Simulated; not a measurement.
# Calculations on C3H4ClF

## 1. Relaxation

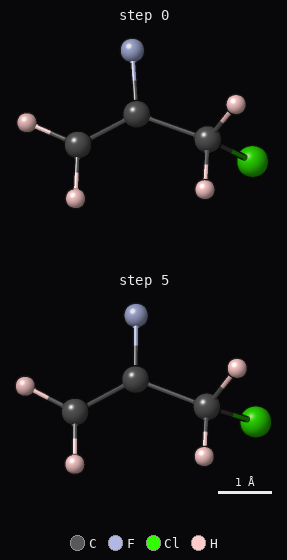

The structure of C$_{3}$H$_{4}$ClF before (top) and after (bottom) a relaxation, at one scale.

The picture is a ball-and-stick view, seen at a tilt.

The run was meant to prepare an end point of a later path (hydrogen shift) calculation, from a guessed geometry; whether the relaxed structure still is that end point isn't judged here.

Theory: UKS PBE/def2-SVP.

Input
```yaml
crystal:
  periodic: [false, false, false]
  atoms:
    - { symbol: C, position_ang: [-0.4148, 0.7117, 1.1244] }
    - { symbol: C, position_ang: [0.3977, 0.2138, 0.2441] }
    - { symbol: F, position_ang: [1.6694, 0.5728, 0.3516] }
    - { symbol: C, position_ang: [0.1093, -0.7642, -0.816] }
    - { symbol: Cl, position_ang: [0.1677, -0.0413, -2.4391] }
    - { symbol: H, position_ang: [-0.1134, 1.4779, 1.8577] }
    - { symbol: H, position_ang: [-1.4943, 0.5228, 1.0959] }
    - { symbol: H, position_ang: [-0.9506, -1.1244, -0.7023] }
    - { symbol: H, position_ang: [0.7173, -1.6153, -0.7334] }
magnetization:
  spin_polarized: true
basis:
  gaussian: { orbitals: def2-SVP }
hamiltonian:
  xc: pbe
relax:
  f_tol: 0.02
  max_steps: 50
output:
  orbitals: {}
```

Launched with:
```bash
dft run input.yaml --threads 2 --pin off --max-ram 3072MiB --backend cpu --events-out ev --progress --plain --runs-dir out
```

> What changed between the two?

The largest move after the best rigid fit is that of Cl5, 0.11 Å. Largest moves by element: Cl 0.11 Å, F 0.10 Å, C 0.07 Å, H 0.06 Å. Among the contacts that change: C4–H9 1.049 → 1.108 Å, C1–C2 1.297 → 1.342 Å, C4–Cl5 1.778 → 1.814 Å, C2–F3 1.326 → 1.348 Å. Bond angles that change, for instance: Cl5–C4–H9 112.5° → 106.3°, H6–C1–H7 114.0° → 119.2°, C1–C2–F3 116.2° → 120.6°. After 5 geometry steps the energy has fallen by 6.26 kcal/mol. The largest force component goes from 2.8 to 0.014 eV/Å.

## 2. Relaxation

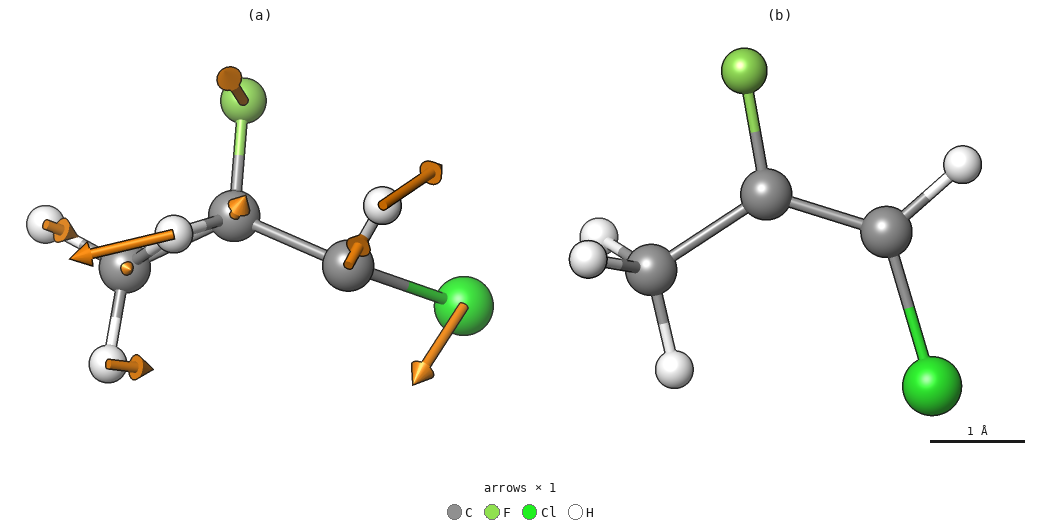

The structure of C3H4ClF before (left) and after (right) a relaxation, at one scale. The orange arrows give the displacements, at their true length.

Style: ball-and-stick. Shown at a tilt.

The run was meant to prepare an end point of a later path (hydrogen shift) calculation, from a guessed geometry; whether the relaxed structure still is that end point isn't judged here.

Method: UKS PBE/def2-SVP.

Input
```yaml
crystal:
  periodic: [false, false, false]
  atoms:
    - { symbol: C, position_ang: [-0.4148, 0.7117, 1.1244] }
    - { symbol: C, position_ang: [0.3977, 0.2138, 0.2441] }
    - { symbol: F, position_ang: [1.6694, 0.5728, 0.3516] }
    - { symbol: C, position_ang: [0.1093, -0.7642, -0.816] }
    - { symbol: Cl, position_ang: [0.1677, -0.0413, -2.4391] }
    - { symbol: H, position_ang: [-0.1134, 1.4779, 1.8577] }
    - { symbol: H, position_ang: [-1.4943, 0.5228, 1.0959] }
    - { symbol: H, position_ang: [-0.06016, -0.31454, 1.02865] }
    - { symbol: H, position_ang: [0.7173, -1.6153, -0.7334] }
magnetization:
  spin_polarized: true
basis:
  gaussian: { orbitals: def2-SVP }
hamiltonian:
  xc: pbe
relax:
  f_tol: 0.02
  max_steps: 50
output:
  orbitals: {}
```

Run as
```bash
dft run input.yaml --threads 2 --pin off --max-ram 3072MiB --backend cpu --events-out ev --progress --plain --runs-dir out
```

> Describe what moved and what it gained.

After 14 geometry steps the energy has fallen by 617.1 kJ/mol. The largest force component goes from 12 to 0.0037 eV/Å. The atom that moves furthest after the best rigid fit is H9 (1.24 Å). Largest moves by element: H 1.24 Å, Cl 1.20 Å, F 0.94 Å, C 0.56 Å. Near-neighbour distances that change, for instance: C2–H8 1.051 → 2.143 Å, C1–C2 1.297 → 1.487 Å, C2–C4 1.471 → 1.349 Å, C4–H9 1.049 → 1.099 Å. Bonds break, among them: C2–H8 (1.05 → 2.14 Å). Bond angles that change, for instance: C2–C1–H8 51.3° → 110.3°, H6–C1–H8 128.6° → 107.1°, C2–C1–H6 123.1° → 110.3°. The run took 82 s on 2 threads of Arm Neoverse N1, with other jobs on the host, peak memory 0.22 GiB.

## 3. Path

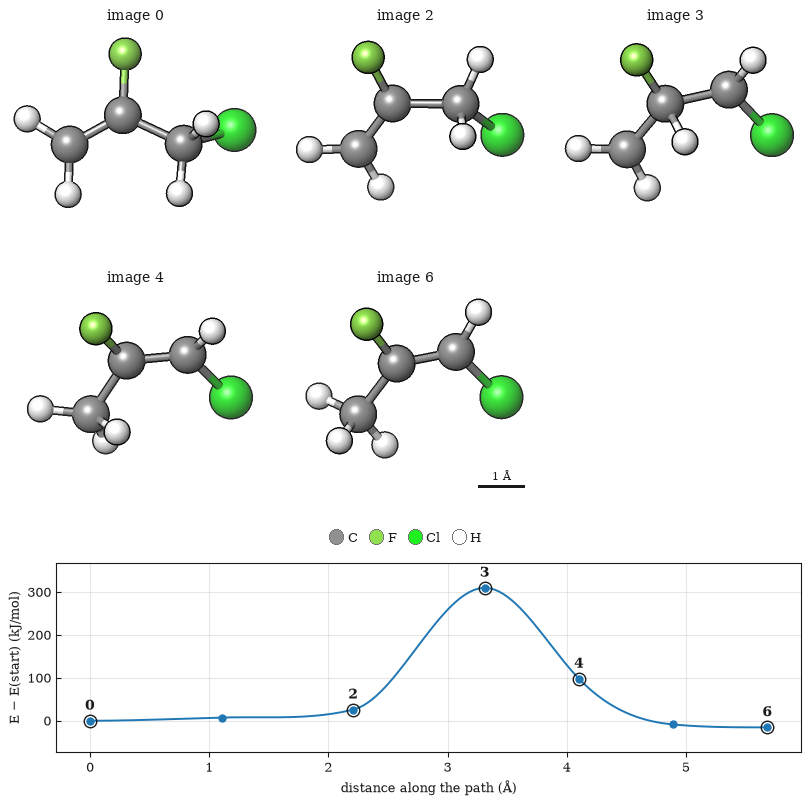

NEB run on C₃H₄ClF. Images are numbered from 0 (start) to 6 (end). A ball-and-stick model, seen at a tilt.

Level of theory: UKS PBE/def2-SVP. Set-up: 5 movable images; climbing image; force threshold 0.03 eV/Å; iteration limit 60; starting path through a guess of the saddle point.

> Read off the barrier and say what moves.

The energy climbs by 309.8 kJ/mol to image 3 and then falls by 325.1 kJ/mol, so the end point sits at −15.3 kJ/mol. A hydrogen atom shifts from one atom to another. Breaking: C–H (1.10 → 3.28 Å). Forming: C–H (2.68 → 1.11 Å). The band is converged. At the top, the vibrational analysis gives one imaginary mode (828i cm⁻¹), as a transition state must have.
